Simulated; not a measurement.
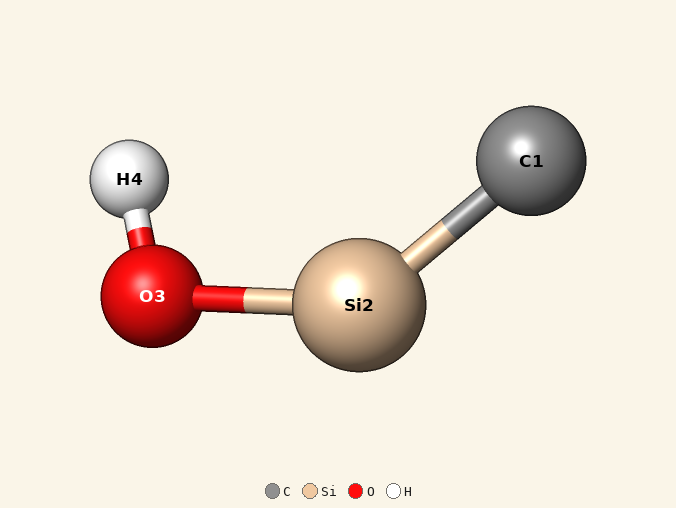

Numbered structure. State: charge −1, singlet. The geometry was computed by an optimisation with PBE0-D4/def2-TZVPD. No frequency run is at hand to confirm it as a minimum.

Which atoms are bonded, and how long are the bonds?

```json
{"bond": "C1–Si2", "length (Å)": "1.716"}
{"bond": "Si2–O3", "length (Å)": "1.715"}
{"bond": "O3–H4", "length (Å)": "0.960"}
```

Cost: the PBE0-D4/def2-TZVPD run behind this (4 atoms in its input) needed 15 s (wall time) on 2 threads of Arm Neoverse V2. The host was shared with other jobs. The program was a development build.
